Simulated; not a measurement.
**Run report: GaH2Cl2F, geometry relaxation**

GaH2Cl2F, computed with RHF/def2-SVP.

The input holds or restrains some coordinates. Figures and captions count atoms from 1; the log counts them from 0 in places.

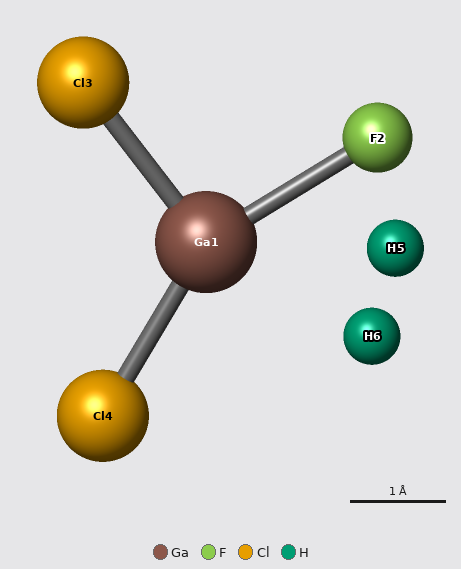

The structure as given in the input (ball-and-stick view, seen at a tilt; atoms are numbered from 1 in the order of the input). Sticks mark near contacts.

## Key numbers

| quantity | value |
| --- | --- |
| outcome | converged under the restraints of the input |
| total energy | −80063.9088 eV |
| mean-field energy | −80063.9088 eV |
| largest force (length of the vector) at the end, held atoms and coordinates included | 2.623 eV/Å |
| hardware | 1 thread of Intel Xeon @ 2.70GHz, 189 GiB of memory available, shared host |
| wall time | 56 s |
| peak memory | 0.2 GiB |

## The input
```yaml
crystal:
  periodic: [false, false, false]
  atoms:
    - { symbol: Ga, position_ang: [-0.071867, -0.374339, -0.363661] }
    - { symbol: F, position_ang: [1.325848, 0.609751, 0.903872] }
    - { symbol: Cl, position_ang: [1.353138, -1.748477, -1.188294] }
    - { symbol: Cl, position_ang: [-2.046556, -0.630219, -1.192976] }
    - { symbol: H, position_ang: [0.200259, 1.038901, 1.014966] }
    - { symbol: H, position_ang: [-0.760822, 1.104382, 0.826093] }
basis:
  gaussian: { orbitals: def2-SVP }
hamiltonian:
  xc: hf
output:
  forces: true
relax:
  f_tol: 0.02
  max_steps: 120
  constraints:
    - { distance: [0, 5] }
    - { distance: [1, 4] }
    - { distance: [0, 1] }
    - { distance: [4, 5] }
  escape_saddle: false
```

Command:
```bash
dft run input.yaml --threads 1 --pin off --max-ram 2560MiB --backend cpu --events-out ev --progress --plain --runs-dir out
```

## What the program printed
```
The last accepted step is kept in [file] (removed where the run ends without a failure and the disk answers)
Engine: dft, x86_64-unknown-linux-gnu
Functional definition: HF
  exchange = exact_x
  correlation = 0
923 factors; integrals over basis functions are off by at most 3.9e-4 eV
mean field evaluation 1: about -80060.7033 eV, gradient 3.2e1 eV
mean field evaluation 2: about -80060.7263 eV, gradient 3.2e1 eV
mean field evaluation 4: about -80063.0921 eV, gradient 2.0e0 eV
mean field evaluation 8: about -80063.1141 eV, gradient 2.5e-4 eV
mean field -80063.11410801 eV, -2942.2651747415 hartree, gradient 2.4e-5 eV, S^2 0.000000; 0 other end points of the search recorded, 0 dependent functions left out
the calculation of the forces begins
reference -80063.11410801 eV, -2942.2651747415 hartree; 38, 38 occupied and 54, 54 virtual orbitals, 923 factors
relax step   1: F+E_penalty+E_count = -80063.11410801 eV  Δ(F+E_penalty+E_count) = +0.000e0 eV  max|allowed force component| = 2.701e-1 eV/Å  Δτ_max = 0.0000 Å  (34 SCF iters, accepted)
  distance Ga 0 - H 5 held at 2.019106 Å   reaction = +6.2877e-1 eV/Å
  distance F 1 - H 4 held at 1.209736 Å   reaction = +1.7430e-1 eV/Å
  distance Ga 0 - F 1 held at 2.128070 Å   reaction = +1.3193e0 eV/Å
  distance H 4 - H 5 held at 0.981650 Å   reaction = +4.1231e-1 eV/Å
these checks for a lower state are left out or cut short: starts, cluster_reference, orbital_swaps, neighbouring_geometries, increment
923 factors; integrals over basis functions are off by at most 3.9e-4 eV
mean field evaluation 16: about -80063.1227 eV, gradient 3.3e-3 eV
mean field -80063.12271490 eV, -2942.2654910388 hartree, gradient 3.9e-5 eV, S^2 0.000000; 0 other end points of the search recorded, 0 dependent functions left out
[... from here on the field's lines of each further geometry are left out, up to the last ...]
relax step   2: F+E_penalty+E_count = -80063.12271490 eV  Δ(F+E_penalty+E_count) = -8.607e-3 eV  max|allowed force component| = 4.879e-2 eV/Å  Δτ_max = 0.0228 Å  (35 SCF iters, accepted)
relax step   3: F+E_penalty+E_count = -80063.12786936 eV  Δ(F+E_penalty+E_count) = -5.154e-3 eV  max|allowed force component| = 1.009e-1 eV/Å  Δτ_max = 0.0440 Å  (35 SCF iters, accepted)
relax step   4: F+E_penalty+E_count = -80063.21079903 eV  Δ(F+E_penalty+E_count) = -8.293e-2 eV  max|allowed force component| = 2.304e-1 eV/Å  Δτ_max = 0.2006 Å  (33 SCF iters, accepted)
relax step   5: F+E_penalty+E_count = -80063.36401792 eV  Δ(F+E_penalty+E_count) = -1.532e-1 eV  max|allowed force component| = 3.173e-1 eV/Å  Δτ_max = 0.2004 Å  (33 SCF iters, accepted)
relax step   6: F+E_penalty+E_count = -80063.54708783 eV  Δ(F+E_penalty+E_count) = -1.831e-1 eV  max|allowed force component| = 3.006e-1 eV/Å  Δτ_max = 0.1957 Å  (33 SCF iters, accepted)
relax step   7: F+E_penalty+E_count = -80063.72521718 eV  Δ(F+E_penalty+E_count) = -1.781e-1 eV  max|allowed force component| = 2.725e-1 eV/Å  Δτ_max = 0.1983 Å  (33 SCF iters, accepted)
relax step   8: F+E_penalty+E_count = -80063.85674394 eV  Δ(F+E_penalty+E_count) = -1.315e-1 eV  max|allowed force component| = 1.510e-1 eV/Å  Δτ_max = 0.2004 Å  (33 SCF iters, accepted)
relax step   9: F+E_penalty+E_count = -80063.90810211 eV  Δ(F+E_penalty+E_count) = -5.136e-2 eV  max|allowed force component| = 2.015e-2 eV/Å  Δτ_max = 0.1757 Å  (32 SCF iters, accepted)
the calculation of the forces begins
reference -80063.90878301 eV, -2942.2943785092 hartree; 38, 38 occupied and 54, 54 virtual orbitals, 923 factors
relax step  10: F+E_penalty+E_count = -80063.90878301 eV  Δ(F+E_penalty+E_count) = -6.809e-4 eV  max|allowed force component| = 2.446e-3 eV/Å  Δτ_max = 0.0179 Å  (36 SCF iters, accepted)
```

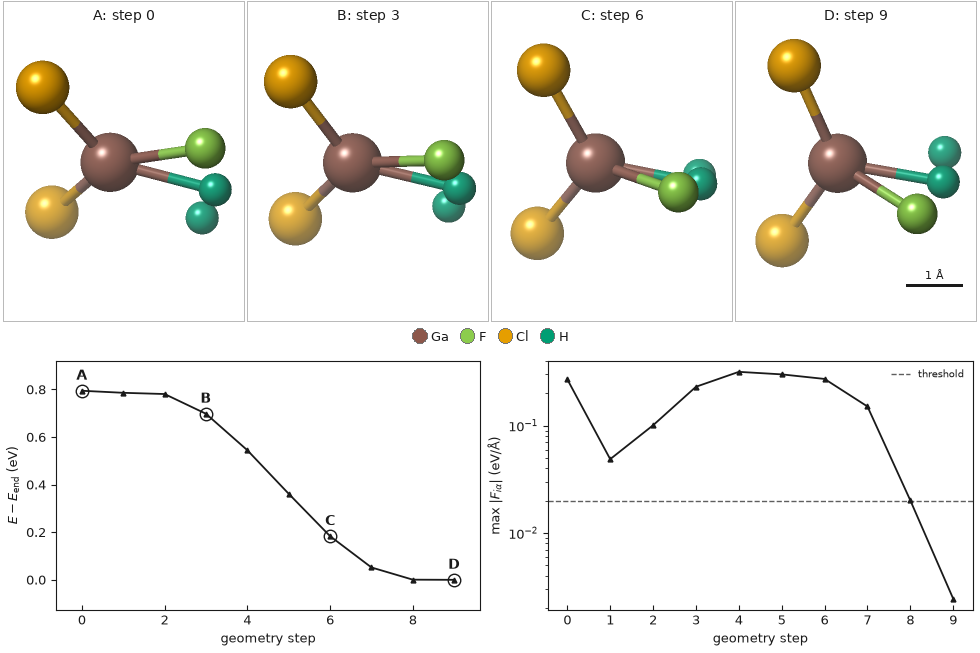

Frames of the restrained relaxation (ball-and-stick view, seen at a tilt) above the curves, on which the letters mark them (the first geometry is step 0 here and step 1 in the log).

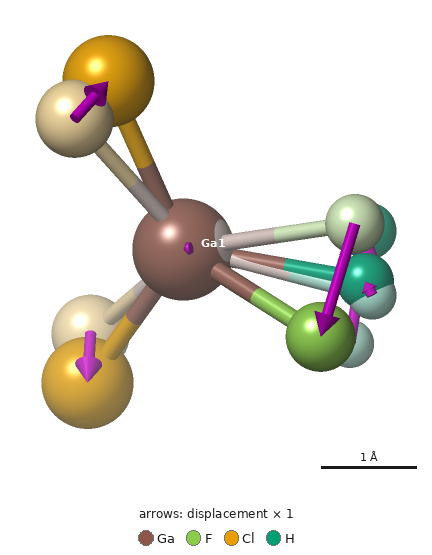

Start (faint) and end (solid) with the displacements as pink arrows, at true length (ball-and-stick view, seen at a tilt). The two geometries are laid on each other by the best rigid fit. The largest move after the best rigid fit is that of F2, 1.24 Å. By element the largest moves are F 1.24 Å, H 1.20 Å, Cl 0.65 Å, Ga 0.09 Å. Among the contacts that change: Ga1–Cl4 2.157 → 2.116 Å, Ga1–Cl3 2.145 → 2.116 Å, Ga1–H5 1.993 → 1.971 Å. Among the angles that change: F2–Ga1–Cl4 152.3° → 112.3°, F2–Ga1–Cl3 95.1° → 112.2°, Cl3–Ga1–Cl4 112.6° → 127.5°. The energy falls by 0.795 eV in 9 geometry steps. Largest force component left free by the constraints: 0.27 eV/Å at the start, 0.0024 eV/Å at the end. (Atoms are counted from 1 in the order of the input.)

```
  distance Ga 0 - H 5 held at 2.019106 Å   reaction = +1.1700e0 eV/Å
  distance F 1 - H 4 held at 1.209736 Å   reaction = -1.7110e-1 eV/Å
  distance Ga 0 - F 1 held at 2.128070 Å   reaction = +1.8669e0 eV/Å
  distance H 4 - H 5 held at 0.981650 Å   reaction = -1.3403e-1 eV/Å
923 factors; integrals over basis functions are off by at most 3.7e-4 eV
mean field -80063.90878301 eV, -2942.2943785092 hartree, gradient 4.1e-5 eV, S^2 0.000000; 1 other end points of the search recorded, 0 dependent functions left out
the calculation of the forces begins
reference -80063.90878301 eV, -2942.2943785092 hartree; 38, 38 occupied and 54, 54 virtual orbitals, 923 factors
Total energy: -80063.90878301 eV, -2942.2943785092 hartree
Atom 0 at    -0.120336    -0.408064    -0.432728 Å, force     0.739789     1.942385     1.599305 eV/Å
Atom 1 at     0.887243     1.378087     0.135714 Å, force    -0.791553    -1.494718    -0.624195 eV/Å
Atom 2 at     1.192353    -2.063146    -0.550815 Å, force    -0.001337     0.000406    -0.000035 eV/Å
Atom 3 at    -1.818789    -0.024480    -1.634651 Å, force     0.001797    -0.000031    -0.000715 eV/Å
Atom 4 at     0.227996     0.878850     1.018673 Å, force    -0.012235     0.014615     0.061663 eV/Å
Atom 5 at    -0.368466     0.238752     1.463808 Å, force     0.063539    -0.462657    -1.036022 eV/Å
Dipole moment:    -0.186908    -0.231972     0.081072 e Å
```

## Trajectory as extended XYZ (Å, eV, eV/Å), 10 frames, from step=1 to step=10
```
6
Properties=species:S:1:pos:R:3:forces:R:3 step=1 energy=-80063.11411
Ga   -0.0719   -0.3743   -0.3637    0.6327   0.9284   1.0159
F     1.3258    0.6098    0.9039   -1.1075  -0.6279  -0.8931
Cl    1.3531   -1.7485   -1.1883   -0.2026   0.2129   0.1529
Cl   -2.0466   -0.6302   -1.1930    0.2701   0.0737   0.1298
H     0.2003    1.0389    1.0150   -0.2358   0.0546  -0.0139
H    -0.7608    1.1044    0.8261    0.6431  -0.6418  -0.3916
6
Properties=species:S:1:pos:R:3:forces:R:3 step=2 energy=-80063.12272
Ga   -0.0713   -0.3817   -0.3740    0.6811   1.1762   1.2844
F     1.3227    0.6148    0.8879   -1.0421  -0.5966  -0.8840
Cl    1.3506   -1.7473   -1.1740   -0.0197   0.0093   0.0268
Cl   -2.0377   -0.6136   -1.1886    0.0350   0.0249  -0.0047
H     0.1995    1.0452    1.0171   -0.2810  -0.0631  -0.0736
H    -0.7638    1.0825    0.8316    0.6268  -0.5508  -0.3490
6
Properties=species:S:1:pos:R:3:forces:R:3 step=3 energy=-80063.12787
Ga   -0.0716   -0.3836   -0.3776    0.7096   1.2871   1.3488
F     1.3281    0.6423    0.8540   -1.0345  -0.6199  -0.8516
Cl    1.3464   -1.7574   -1.1538    0.0441  -0.0814  -0.0052
Cl   -2.0304   -0.5941   -1.2001   -0.0552   0.0184  -0.0681
H     0.1963    1.0328    1.0273   -0.2837  -0.0202  -0.1351
H    -0.7688    1.0599    0.8501    0.6198  -0.5839  -0.2890
6
Properties=species:S:1:pos:R:3:forces:R:3 step=4 energy=-80063.21080
Ga   -0.0724   -0.3780   -0.3930    0.7710   1.3736   1.4755
F     1.3353    0.7784    0.7069   -1.0401  -0.6059  -0.9251
Cl    1.3234   -1.8253   -1.0589    0.0548  -0.1535   0.0437
Cl   -2.0022   -0.5053   -1.2785   -0.1138   0.0937  -0.1947
H     0.1956    1.0151    1.0365   -0.2774  -0.1269  -0.0589
H    -0.7797    0.9151    0.9870    0.6055  -0.5811  -0.3404
6
Properties=species:S:1:pos:R:3:forces:R:3 step=5 energy=-80063.36402
Ga   -0.0795   -0.3764   -0.4059    0.8009   1.5126   1.5778
F     1.3077    0.9146    0.5625   -1.0899  -0.6779  -0.9404
Cl    1.3003   -1.8805   -0.9574    0.0675  -0.2027   0.0892
Cl   -1.9749   -0.4168   -1.3565   -0.1255   0.1638  -0.2485
H     0.2009    0.9876    1.0453   -0.2052  -0.1633  -0.0473
H    -0.7544    0.7715    1.1119    0.5521  -0.6325  -0.4307
6
Properties=species:S:1:pos:R:3:forces:R:3 step=6 energy=-80063.54709
Ga   -0.0862   -0.3781   -0.3990    0.7256   1.4202   1.3265
F     1.2510    1.0519    0.4350   -1.1772  -0.9103  -0.9152
Cl    1.2833   -1.9396   -0.8679   -0.1353   0.0453   0.2156
Cl   -1.9502   -0.3272   -1.4357    0.1601   0.1890  -0.0709
H     0.2063    0.9521    1.0367   -0.1130  -0.0182   0.0948
H    -0.7042    0.6408    1.2310    0.5398  -0.7260  -0.6508
6
Properties=species:S:1:pos:R:3:forces:R:3 step=7 energy=-80063.72522
Ga   -0.0958   -0.3908   -0.4035    0.7293   1.6229   1.3766
F     1.1547    1.1751    0.3130   -1.1374  -1.1492  -0.8263
Cl    1.2614   -1.9845   -0.7652   -0.1030   0.0340   0.1930
Cl   -1.9094   -0.2225   -1.5006    0.1152   0.1550  -0.0560
H     0.2129    0.9194    1.0280   -0.0667   0.0605   0.1293
H    -0.6239    0.5032    1.3282    0.4625  -0.7233  -0.8166
6
Properties=species:S:1:pos:R:3:forces:R:3 step=8 energy=-80063.85674
Ga   -0.0967   -0.3869   -0.4334    0.7056   1.7143   1.5849
F     1.0348    1.2925    0.2208   -0.9794  -1.3399  -0.8135
Cl    1.2254   -2.0318   -0.6487   -0.0568   0.0725   0.0888
Cl   -1.8748   -0.1261   -1.5594    0.0923   0.1127  -0.0525
H     0.2193    0.8968    1.0220   -0.0731   0.0007   0.1499
H    -0.5080    0.3556    1.3986    0.3114  -0.5603  -0.9576
6
Properties=species:S:1:pos:R:3:forces:R:3 step=9 energy=-80063.90810
Ga   -0.1172   -0.4049   -0.4310    0.7238   1.9186   1.5848
F     0.9018    1.3727    0.1438   -0.8147  -1.4892  -0.6416
Cl    1.1926   -2.0617   -0.5633    0.0018   0.0079   0.0161
Cl   -1.8228   -0.0377   -1.6294    0.0140   0.0182   0.0030
H     0.2273    0.8814    1.0196   -0.0136   0.0200   0.0752
H    -0.3818    0.2502    1.4604    0.0886  -0.4754  -1.0376
6
Properties=species:S:1:pos:R:3:forces:R:3 step=10 energy=-80063.90878
Ga   -0.1203   -0.4081   -0.4327    0.7398   1.9424   1.5993
F     0.8872    1.3781    0.1357   -0.7916  -1.4947  -0.6242
Cl    1.1924   -2.0631   -0.5508   -0.0013   0.0004   0.0000
Cl   -1.8188   -0.0245   -1.6347    0.0018   0.0000  -0.0007
H     0.2280    0.8789    1.0187   -0.0122   0.0146   0.0617
H    -0.3685    0.2388    1.4638    0.0635  -0.4627  -1.0360
```
